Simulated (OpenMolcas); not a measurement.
# AlBNH5 (SMILES B[NH][AlH2]) at TPSS0/aug-pcseg-1 (Cholesky decomposition)

Aim: the electrostatic solvation energy at fixed shape (PCM, toluene) of AlBNH5 at TPSS0/aug-pcseg-1 (Cholesky decomposition), from 2 runs. 

The results are computed with OpenMolcas 26.06.

1 further run of the same task is left out (set aside as unsound or not needed).

### Step 1. The system as given

The species is AlBNH5 (8 atoms), meant as a singlet with charge 0. SMILES: `B[NH][AlH2]`. The shape comes from GFN2-xTB, which is rough for such elements, and wasn't checked as a minimum.

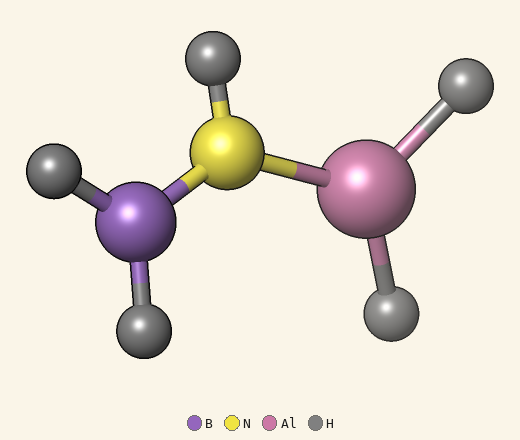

The structure, seen from a chosen angle (boron purple, nitrogen yellow, aluminium pink, hydrogen grey).

### Step 2. Energy and one-electron properties at TPSS0/aug-pcseg-1 (Cholesky decomposition)

struct.xyz reads:

```xyz
8

B     -0.818780     1.046570    -0.702890
N     -0.333660     0.187420     0.305480
Al     0.979030    -1.052340     0.420150
H     -1.727350     1.757990    -0.484580
H     -0.294800     1.028500    -1.752190
H     -0.857420     0.263900     1.179000
H      2.241050    -1.088840    -0.463590
H      0.811930    -2.143210     1.498630
```

run.input reads:

```
* AlBH5N Kohn-Sham DFT
>>> EXPORT MOLCAS_PRINT=2

&GATEWAY
 BasLib=$CurrDir
 Coord=struct.xyz
 Basis=aug-pcseg-1
 Group=NoSym

&SEWARD
 Low

&SCF
 KSDFT=HYB_MGGA_XC_TPSS0
 PrOrbitals=1 2

&LOCALISATION
 Cholesky
```

The basis set aug-pcseg-1 is read from a file made from the Basis Set Exchange's data (not shown).

Launch:

```bash
$ export MOLCAS_MEM=1860
$ pymolcas run.input > run.log
```

What it wrote:

```text
--- Start Module: gateway ---

                                              &GATEWAY

                       available to each process: 1.9 GB of memory, 1 thread

 Basis Set     1 Label: B.AUG-PCSEG-1
 Basis set is read from library:.
 basistype.tbl is not found

 Basis Set     2 Label: N.AUG-PCSEG-1
 Basis set is read from library:.
 basistype.tbl is not found

 Basis Set     3 Label: AL.AUG-PCSEG-1
 Basis set is read from library:.
 basistype.tbl is not found

 Basis Set     4 Label: H.AUG-PCSEG-1
 Basis set is read from library:.
 basistype.tbl is not found

++    Symmetry information:
      ---------------------

                    Character Table for C1

                             E
                    a        1  x, y, xy, Rz, z, xz, Ry, yz, Rx, I
--

++    Basis set information:
      ----------------------

      Basis set label: B.AUG-PCSEG-1.........

      Electronic valence basis set:
      ------------------
      Associated Effective Charge   5.000000 au
      Associated Actual Charge      5.000000 au
      Nuclear Model: Point charge

      Shell  nPrim  nBasis  Cartesian Spherical Contaminant
         s       9       4        X
         p       5       3        X
         d       2       2                 X

      Basis set label: N.AUG-PCSEG-1.........

      Electronic valence basis set:
      ------------------
      Associated Effective Charge   7.000000 au
      Associated Actual Charge      7.000000 au
      Nuclear Model: Point charge

      Shell  nPrim  nBasis  Cartesian Spherical Contaminant
         s       9       4        X
         p       5       3        X
         d       2       2                 X

      Basis set label: AL.AUG-PCSEG-1.........

      Electronic valence basis set:
      ------------------
      Associated Effective Charge  13.000000 au
      Associated Actual Charge     13.000000 au
      Nuclear Model: Point charge

      Shell  nPrim  nBasis  Cartesian Spherical Contaminant
         s      13       5        X
         p      10       4        X
         d       2       2                 X

      Basis set label: H.AUG-PCSEG-1.........

      Electronic valence basis set:
      ------------------
      Associated Effective Charge   1.000000 au
      Associated Actual Charge      1.000000 au
      Nuclear Model: Point charge

      Shell  nPrim  nBasis  Cartesian Spherical Contaminant
         s       5       3        X
         p       2       2        X
--

++    Molecular structure info:
      -------------------------

                    ************************************************
                    **** Cartesian Coordinates / bohr, angstrom ****
                    ************************************************

     Center  Label                x              y              z                     x              y              z
        1      B1              -1.547270       1.977731      -1.328270             -0.818780       1.046570      -0.702890
        2      N2              -0.630526       0.354172       0.577274             -0.333660       0.187420       0.305480
        3      AL3              1.850099      -1.988634       0.793968              0.979030      -1.052340       0.420150
[... 4 lines of this table left out ...]
        8      H8               1.534325      -4.050080       2.832000              0.811930      -2.143210       1.498630

                    ***************************************
                    *    InterNuclear Distances / bohr    *
                    ***************************************

               1 B1            2 N2            3 AL3           4 H4            5 H5            6 H6
    1 B1       0.000000
    2 N2       2.665981        0.000000
    3 AL3      5.637203        3.418947        0.000000
    4 H4       2.219344        4.239586        7.568579        0.000000
    5 H5       2.216635        4.201372        6.173246        3.868722        0.000000
    6 H6       3.852250        1.930123        4.504090        4.533997        5.822390        0.000000
    7 H7       7.065605        5.621559        2.912278        9.229350        6.700979        7.103089
    8 H8       7.945979        5.400723        2.915964        9.561422        8.833823        5.568466

               7 H7            8 H8
    7 H7       0.000000
    8 H8       5.001312        0.000000

                    *******************************************
                    *    InterNuclear Distances / angstrom    *
                    *******************************************

               1 B1            2 N2            3 AL3           4 H4            5 H5            6 H6
    1 B1       0.000000
    2 N2       1.410776        0.000000
    3 AL3      2.983079        1.809229        0.000000
    4 H4       1.174426        2.243492        4.005120        0.000000
    5 H5       1.172993        2.223270        3.266741        2.047240        0.000000
    6 H6       2.038523        1.021377        2.383462        2.399288        3.081076        0.000000
    7 H7       3.738957        2.974801        1.541111        4.883962        3.546005        3.758793
    8 H8       4.204831        2.857940        1.543062        5.059686        4.674658        2.946705

               7 H7            8 H8
    7 H7       0.000000
    8 H8       2.646580        0.000000

[... 72 lines left out ...]
      Nuclear repulsion energy =   85.18230627
[... 64 lines left out ...]
++ Convergence information
                                   [...]      iterations: Energy and convergence statistics
[... 15 lines left out ...]
       Convergence after  11 Iterations
[... 3 lines left out ...]
 *                                             SCF/KS-DFT Program, Final results                                             *
 *                                                       Final Results                                                       *
[... 156 lines left out ...]
      Dipole Moment (debye):
[... 25 lines left out ...]
 Convergence threshold:   1.0000E-08 (decomposition)
[... 8 lines left out ...]
      Title: Final localised MO's
[... 48 lines left out ...]
   21    0.0253    0.0000          7 B1     2px    (-2.331),    10 B1     2py    ( 1.831),    27 N2     1s     ( 1.900),    76 H4     1s     (-3.360),
                                  85 H5     1s     ( 2.676),

   22    0.0328    0.0000          7 B1     2px    (-1.945),    13 B1     2pz    ( 1.934),    27 N2     1s     ( 1.912),    76 H4     1s     (-2.152),
                                  85 H5     1s     ( 3.701),

   23    0.0377    0.0000         13 B1     2pz    ( 2.665),    50 AL3    1s     (-2.509),    51 AL3    1s     (-2.794),    76 H4     1s     (-2.981),
                                  85 H5     1s     ( 3.732),

   24    0.0389    0.0000          4 B1     1s     (-5.961),    51 AL3    1s     (-6.003),    76 H4     1s     ( 6.890),    94 H6     1s     ( 4.242),

   25    0.0504    0.0000          4 B1     1s     (-3.055),    27 N2     1s     ( 2.559),    51 AL3    1s     (-3.892),    76 H4     1s     ( 4.964),
                                  94 H6     1s     ( 4.611),

   26    0.0563    0.0000          4 B1     1s     (-1.482),    13 B1     2pz    ( 1.537),    27 N2     1s     (-2.046),    30 N2     2px    (-1.707),
                                  50 AL3    1s     ( 1.212),    58 AL3    2py    ( 1.297),    85 H5     1s     ( 1.487),    94 H6     1s     (-1.850),
                                 112 H8     1s     ( 1.786),

   27    0.0621    0.0000         13 B1     2pz    ( 2.891),    76 H4     1s     ( 3.836),    85 H5     1s     ( 4.522),    94 H6     1s     (-5.363),

   28    0.0672    0.0000          4 B1     1s     (-10.28),    85 H5     1s     ( 8.298),
[... 18 lines of this table left out ...]
   37    0.1383    0.0000          4 B1     1s     (-7.154),    27 N2     1s     (-7.166),    33 N2     2py    ( 4.741),    50 AL3    1s     ( 7.855),
                                  54 AL3    2px    (-4.292),

   38    0.1407    0.0000         27 N2     1s     (-11.50),    76 H4     1s     ( 7.709),    85 H5     1s     (-7.106),    94 H6     1s     ( 7.798),

   39    0.1580    0.0000          4 B1     1s     (-7.045),    27 N2     1s     ( 11.06),    50 AL3    1s     (-8.499),    76 H4     1s     ( 7.369),
[... 42 lines of this table left out ...]
   58    0.3100    0.0000          3 B1     1s     (-3.378),    27 N2     1s     ( 3.769),    50 AL3    1s     (-6.318),    76 H4     1s     ( 3.277),
                                  87 H5     2px    ( 3.330),

   59    0.3147    0.0000         27 N2     1s     (-25.23),    50 AL3    1s     ( 23.73),

   60    0.3373    0.0000          4 B1     1s     (-3.697),    27 N2     1s     (-7.234),    33 N2     2py    ( 5.530),    36 N2     2pz    (-4.211),
[... 5 lines of this table left out ...]
   62    0.3481    0.0000         27 N2     1s     ( 6.569),    33 N2     2py    (-6.096),    50 AL3    1s     (-10.39),    84 H5     1s     ( 7.203),
                                  85 H5     1s     ( 7.805),

   63    0.3607    0.0000          3 B1     1s     (-7.208),     4 B1     1s     (-7.959),    75 H4     1s     ( 5.991),    76 H4     1s     ( 9.560),
                                  94 H6     1s     ( 5.360),

   64    0.3721    0.0000          4 B1     1s     (-13.13),    27 N2     1s     (-9.721),    50 AL3    1s     ( 16.98),

   65    0.3831    0.0000         27 N2     1s     (-15.49),    50 AL3    1s     ( 11.46),

   66    0.3854    0.0000          3 B1     1s     (-8.727),    12 B1     2pz    ( 8.628),    21 B1     3d1+   (-6.837),    27 N2     1s     ( 11.51),
                                  50 AL3    1s     (-7.947),    76 H4     1s     (-6.728),    82 H4     2pz    (-7.568),    84 H5     1s     ( 5.932),
                                  85 H5     1s     ( 7.259),

   67    0.4113    0.0000          6 B1     2px    (-7.202),     9 B1     2py    ( 5.722),    27 N2     1s     (-8.678),    33 N2     2py    ( 5.115),
                                  36 N2     2pz    (-8.547),    50 AL3    1s     ( 8.371),    54 AL3    2px    (-5.632),    75 H4     1s     (-7.839),
                                  85 H5     1s     ( 4.629),

   68    0.4282    0.0000         12 B1     2pz    (-7.974),    27 N2     1s     ( 14.30),    50 AL3    1s     (-9.352),

   69    0.4349    0.0000          3 B1     1s     (-7.684),    27 N2     1s     ( 11.52),    50 AL3    1s     (-10.36),
[... 13 lines of this table left out ...]
                                  93 H6     1s     ( 3.450),   102 H7     1s     (-2.736),   103 H7     1s     (-3.618),   111 H8     1s     ( 2.822),
                                 112 H8     1s     ( 3.186),

   76    0.6002    0.0000          9 B1     2py    ( 1.539),    12 B1     2pz    ( 1.550),    27 N2     1s     (-1.708),    30 N2     2px    (-2.083),
                                  33 N2     2py    (-1.999),    36 N2     2pz    (-1.732),    50 AL3    1s     ( 2.254),    58 AL3    2py    ( 2.734),
                                 102 H7     1s     (-1.922),   103 H7     1s     (-1.677),   111 H8     1s     ( 1.433),   112 H8     1s     ( 1.581),
[... 5 lines of this table left out ...]
                                  85 H5     1s     (-2.751),    91 H5     2pz    (-2.423),    93 H6     1s     ( 3.985),   111 H8     1s     ( 2.769),
                                 112 H8     1s     ( 2.707),

   79    0.7368    0.0000          3 B1     1s     (-4.249),     4 B1     1s     (-4.788),    27 N2     1s     ( 7.794),    50 AL3    1s     (-6.558),
                                  84 H5     1s     (-4.298),

   80    0.7881    0.0000         27 N2     1s     ( 9.324),    50 AL3    1s     (-14.07),

   81    0.8051    0.0000         27 N2     1s     (-13.10),    50 AL3    1s     ( 16.61),
[... 37 lines of this table left out ...]
                                  78 H4     2px    ( 0.461),    80 H4     2py    ( 0.418),    95 H6     2px    (-0.432),    97 H6     2py    (-0.466),
                                  98 H6     2py    (-0.417),

   99    1.9840    0.0000         27 N2     1s     (-6.043),

  100    2.0669    0.0000          3 B1     1s     (-0.530),     6 B1     2px    ( 0.313),    36 N2     2pz    (-0.411),    54 AL3    2px    ( 0.326),
[... 33 lines of this table left out ...]
  110    2.5040    0.0000         12 B1     2pz    (-0.898),    50 AL3    1s     (-1.716),    84 H5     1s     (-1.031),   102 H7     1s     ( 1.127),
                                 111 H8     1s     ( 1.304),

  111    2.6043    0.0000         27 N2     1s     (-3.003),    75 H4     1s     ( 1.924),

  112    2.6332    0.0000         27 N2     1s     (-1.052),

  113    2.6793    0.0000         53 AL3    2px    ( 0.765),    61 AL3    2pz    (-1.012),    62 AL3    2pz    (-0.741),    93 H6     1s     ( 0.669),
                                 102 H7     1s     (-1.217),   103 H7     1s     (-0.656),   104 H7     2px    ( 0.678),   111 H8     1s     ( 1.222),
                                 112 H8     1s     ( 0.705),

  114    2.8033    0.0000          3 B1     1s     ( 0.958),     6 B1     2px    (-1.248),    12 B1     2pz    ( 1.817),    26 N2     1s     (-1.685),
                                  50 AL3    1s     (-0.930),    75 H4     1s     (-1.703),    76 H4     1s     (-1.121),    84 H5     1s     ( 1.853),

[... 11 lines of this table left out ...]
  118    3.5495    0.0000         26 N2     1s     (-1.524),    27 N2     1s     (-2.636),    92 H6     1s     ( 1.501),    93 H6     1s     ( 2.721),

--

--- Stop Module: localisation /rc=_RC_ALL_IS_WELL_ ---

.##################.
.# Happy landing! #.
.##################.

    Timing: Wall=17.69 User=16.37 System=1.26
```

Run time: 18 s. Hardware: 1 thread of Arm Neoverse V1, shared host.

Atomic charges (e):

```csv
atom,Mulliken
B1,+0.378
N2,-1.085
Al3,+1.001
H4,-0.017
H5,-0.132
H6,+0.349
H7,-0.246
H8,-0.248
```

[end of part 1 of 2]
